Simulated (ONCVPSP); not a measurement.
# Br: pseudopotential generation

System: bromine (Br, Z = 35), core [Ne] 3s2, reference valence 3p6 3d10 4s2 4p4 (an ion of charge +1), valence charge 23.
Method: ONCV potential, PBE, scalar-relativistic, made with ONCVPSP 4.0.1.

**Input**
```
# ATOM AND REFERENCE CONFIGURATION
# atsym  z   nc   nv     iexc    psfile
  Br 35.00    4    4        4      upf
#
#   n    l    f
    1    0    2.00
    2    0    2.00
    2    1    6.00
    3    0    2.00
    3    1    6.00
    3    2   10.00
    4    0    2.00
    4    1    4.00
#
# PSEUDOPOTENTIAL AND OPTIMIZATION
# lmax
    2
#
#   l,   rc,      ep,       ncon, nbas, qcut
    0    1.05    0.00    5    8    5.40
    1    1.05    0.00    3    7   14.00
    2    0.95    0.00    4    9   14.70
#
# LOCAL POTENTIAL
# lloc, lpopt,  rc(5),   dvloc0
    4    1    0.90    0.00
#
# VANDERBILT-KLEINMAN-BYLANDER PROJECTORs
# l, nproj, debl
    0    2    3.10
    1    2    1.90
    2    1    2.20
#
# MODEL CORE CHARGE
# icmod, fcfact, rcfact
    3    2.00    1.30
#
# LOG DERIVATIVE ANALYSIS
# epsh1, epsh2, depsh
   -8.00    5.00    0.04
#
# OUTPUT GRID
# rlmax, drl
    6.00    0.01
#
# TEST CONFIGURATIONS
# ncnf
    4
# nvcnf
#   n    l    f
    4
    3    1    6.00
    3    2   10.00
    4    0    2.00
    4    1    5.00
#
    4
    3    1    6.00
    3    2   10.00
    4    0    2.00
    4    1    3.00
#
    4
    3    1    6.00
    3    2   10.00
    4    0    2.00
    4    1    2.00
#
    4
    3    1    5.00
    3    2   10.00
    4    0    2.00
    4    1    5.00
#
```

Hardware: 1 CPU thread, shared host.

Launched with:
```bash
oncvpsp.x < Br.dat > Br.out
```

**Output (extracts)**
```
ONCVPSP  (Optimized Norm-Conservinng Vanderbilt PSeudopotential)
scalar-relativistic version 4.0.1

#   n    l    f        energy (Ha)
    1    0    2.00    -4.8985009E+02
    2    0    2.00    -6.4104832E+01
    2    1    6.00    -5.6588466E+01
    3    0    2.00    -9.1612790E+00
    3    1    6.00    -6.7878164E+00
    3    2   10.00    -2.8633927E+00
    4    0    2.00    -1.1170068E+00
    4    1    4.00    -6.4203818E-01

Reference configufation results
  iterations    25
  all-electron total energy (Ha)   -2.60595137D+03

Begin loop to  construct optimized pseudo wave functions
and semi-local pseudopoentials for all angular momenta

   Wellstate for l =  0  n =  6
     eigenvalue =   1.9830
     asymptotic potential =   2.4830
     half-point radius =  3.1277

Calculating optimized projector #   1

 for l=   0

    Fraction of norm inside rc  0.130551
    Optimizing pswf for qcut=   5.40 a_B^-1,  ecut=  14.56 Ha

optimize: ERROR ps0norm > uunorm, code will stop
```

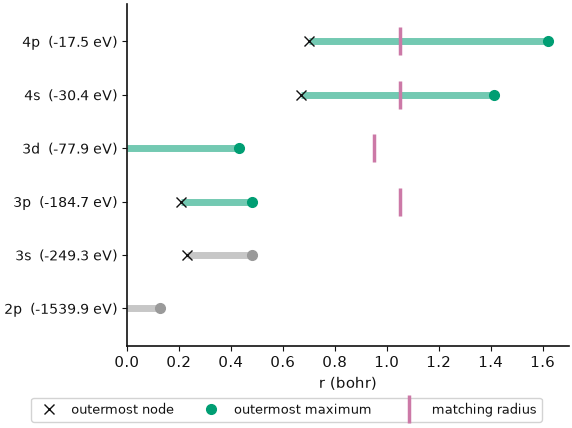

Outer shells of the all-electron reference atom: each bar runs from the outermost node (or the nucleus) to the outermost maximum of u(r); the tick is the radius chosen for the pseudo-wave. Shells without a tick have no pseudo-wave of their own. Levels, nodes and maxima are from ld1.x, scalar-relativistic.

- Radii against the shells: 3p: 1.05 bohr, outside the maximum; 3d: 0.95 bohr, outside the maximum; 4s: 1.05 bohr, between node and maximum; 4p: 1.05 bohr, between node and maximum.

**What the run reported**

- outcome: ended with an error

**Diagnosis**

The generator stopped with the message “optimize: ERROR ps0norm > uunorm, code will stop”. In words: the continuity conditions at rc already need more norm inside rc than the all-electron wave has, so norm conservation cannot be met. It was at work on the s channel when it stopped.

Time and hardware: the ONCVPSP run behind this lasted 0.37 s of wall time on one thread (processor not recorded).
